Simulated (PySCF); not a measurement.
## Single-point calculation of RaOF (charge −1)

System: RaOF (Ra(O)(F)-), charge −1.
Method: RKS PBE0, Ra CRENBL with ECP78, O def2-SVP, F def2-SVP; non-relativistic Hamiltonian with a scalar-relativistic core potential; density fitting (PySCF 2.14.0).

It belongs to a series of runs on one base structure; here: finer grid at the relaxed geometry.

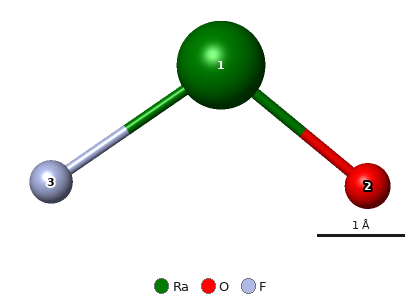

Fig. 1: The input geometry (ball-and-stick view, seen on its broad side; atoms are numbered from 1 in the order of the input). Sticks mark near contacts.

### Input
```python
mol = gto.M(atom='''
Ra    -0.00148     0.00000    -0.43047
O      1.76500     0.00000     0.90884
F     -1.92758     0.00000     0.99150''',
    basis={'Ra': 'CRENBL', 'O': 'def2-SVP', 'F': 'def2-SVP'},
    ecp={'Ra': 'CRENBL'},
    charge=-1, spin=0)
mf = dft.RKS(mol, xc='PBE0')
mf.grids.atom_grid = (75, 302)  # f atoms: at least (60, 302), unpruned
mf = mf.density_fit()  # Ra AutoAux, O def2-universal-JKFIT, F def2-universal-JKFIT
mf.conv_tol = 1e-09; mf.max_cycle = 55
mf.kernel(dm0)
```

The script is an equivalent of the set-up of the self-consistent field. The run itself was carried out by a driver, which started from the orbitals of the step before it where there was one and computed the further properties.

Run on 2 threads of Arm Neoverse V2, 112 GiB of memory available, shared host.

Launch command:
```bash
OMP_NUM_THREADS=2 python <driver script>
```

### Output
```
init E= -198.869419144705
  HOMO = 0.00678047844645861  LUMO = 0.0744207159780184  gap/eV = 1.84058
cycle= 1 E= -198.869420020641  delta_E= -8.76e-07  |g|= 0.000587  |ddm|= 0.00197
  HOMO = 0.00698237011039766  LUMO = 0.0744394813960289  gap/eV = 1.83560
cycle= 2 E= -198.869418624508  delta_E= 1.4e-06  |g|= 0.00245  |ddm|= 0.00394
  HOMO = 0.00679313071219826  LUMO = 0.0744247158472164  gap/eV = 1.84035
cycle= 3 E= -198.869420084412  delta_E= -1.46e-06  |g|= 0.000247  |ddm|= 0.00347
  HOMO = 0.006808590285579  LUMO = 0.0744260411196879  gap/eV = 1.83996
cycle= 4 E= -198.869420096193  delta_E= -1.18e-08  |g|= 9.78e-05  |ddm|= 0.000515
  HOMO = 0.00680861744146141  LUMO = 0.0744267490351613  gap/eV = 1.83998
cycle= 5 E= -198.869420097943  delta_E= -1.75e-09  |g|= 5.84e-06  |ddm|= 0.000226
  HOMO = 0.00680832140817271  LUMO = 0.0744267622323701  gap/eV = 1.83999
cycle= 6 E= -198.869420097977  delta_E= -3.33e-11  |g|= 1.46e-06  |ddm|= 3.58e-05
  HOMO = 0.00680820911181773  LUMO = 0.0744269014621386  gap/eV = 1.84000
Extra cycle  E= -198.869420097982  delta_E= -5.23e-12  |g|= 1.59e-06  |ddm|= 1.72e-05
converged SCF energy = -198.869420097982
```

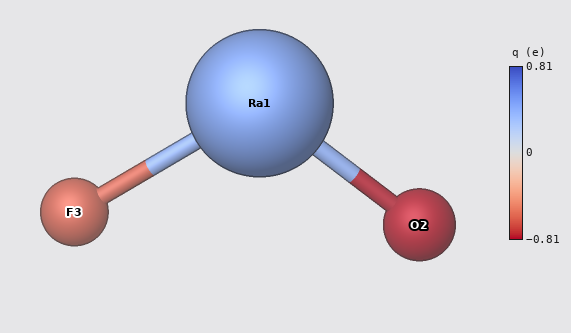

Fig. 2: Mulliken charges, as the colour of each atom (ball-and-stick view, seen at a tilt; atoms are numbered from 1 in the order of the input). By element: Ra +0.39, O −0.78 and F −0.61 e.

### Results in brief

```tsv
quantity	value
outcome	converged
total energy	−198.869420 hartree
HOMO	0.19 eV
LUMO	2.03 eV
largest force (length of the vector)	0.029 eV/Å
wall time	3.2 s (CPU time 6.4 s)
peak memory	0.56 GiB
```

The highest filled orbital lies above zero: either the extra electron isn't bound at this level, or the self-interaction error of the functional lifts the level.
